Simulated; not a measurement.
System: Na$_{2}$ZnF$_{4}$.

```yaml
crystal:
  lattice:
    - [4.66258, -0.00023, 4.74262]
    - [-6.55144, -0.00051, 6.43932]
    - [-0.00005, -3.17070, 0.00020]
  atoms:
    - { symbol: Na, position: [0.25001, 0.75000, 0.00000] }
    - { symbol: Na, position: [0.75001, 0.25000, 0.00000] }
    - { symbol: Na, position: [0.25001, 0.25000, 0.00000] }
    - { symbol: Na, position: [0.75001, 0.75000, 0.00000] }
    - { symbol: Zn, position: [0.00000, 0.50000, 0.50000] }
    - { symbol: Zn, position: [0.50000, 0.00000, 0.50000] }
    - { symbol: F, position: [0.00001, 0.28187, 0.50002] }
    - { symbol: F, position: [0.50001, 0.78187, 0.50002] }
    - { symbol: F, position: [0.19990, 0.50001, 0.99997] }
    - { symbol: F, position: [0.69990, 0.00001, 0.99997] }
    - { symbol: F, position: [0.30010, 0.99999, 0.00003] }
    - { symbol: F, position: [0.80010, 0.49999, 0.00003] }
    - { symbol: F, position: [0.00001, 0.71813, 0.49998] }
    - { symbol: F, position: [0.50001, 0.21813, 0.49998] }
```

Space group Cmmm (the run itself found P1); a cell that goes back to a database of computed crystals (as listed there, or changed since), not necessarily the ambient phase; started from the Al2ZnSe4-6 prototype, which need not be the ambient phase; changed on purpose from its base cell (shaken).

The calculation used DFT, PBEsol, plane waves, PAW.

What will maps of the valence pseudo-density and electron localisation function show?

Na–F (2.32 Å): the density is about 0.14 e/Å³ at the midpoint; the ELF is about 0.05 at the midpoint (a closed-shell, largely ionic contact).

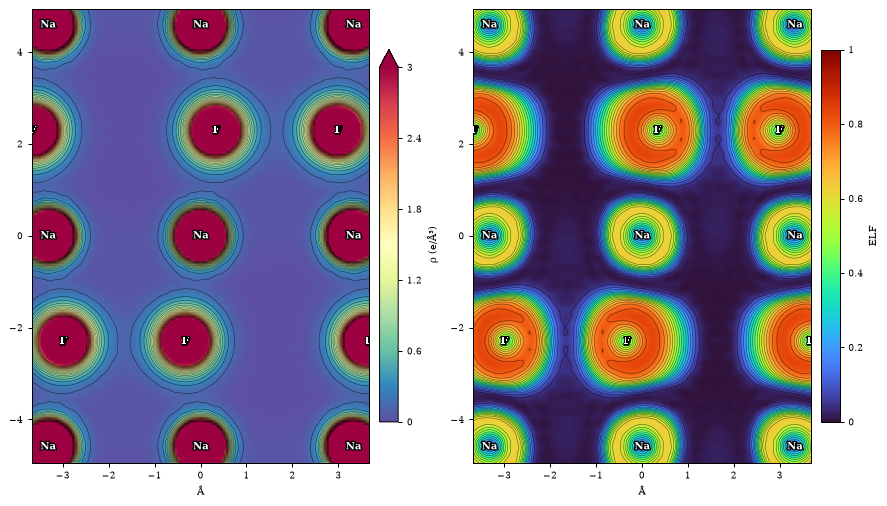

Computed valence pseudo-density and electron localisation function on the (001) plane of the conventional cell, in this order. 

In a PAW calculation such maps are meaningful between the atoms, not at the nuclei.

The PBEsol relaxation behind this (7 atoms in its input) took 46 s of wall time on 4 threads of Arm Neoverse V2, with a peak memory of 0.49 GiB. Launch command: `dft run input.yaml --threads 4 --pin off --max-ram 4608MiB --backend cpu --events-out ev --progress --plain --runs-dir out`. The host was shared, so the time is rough. The program was a development build.
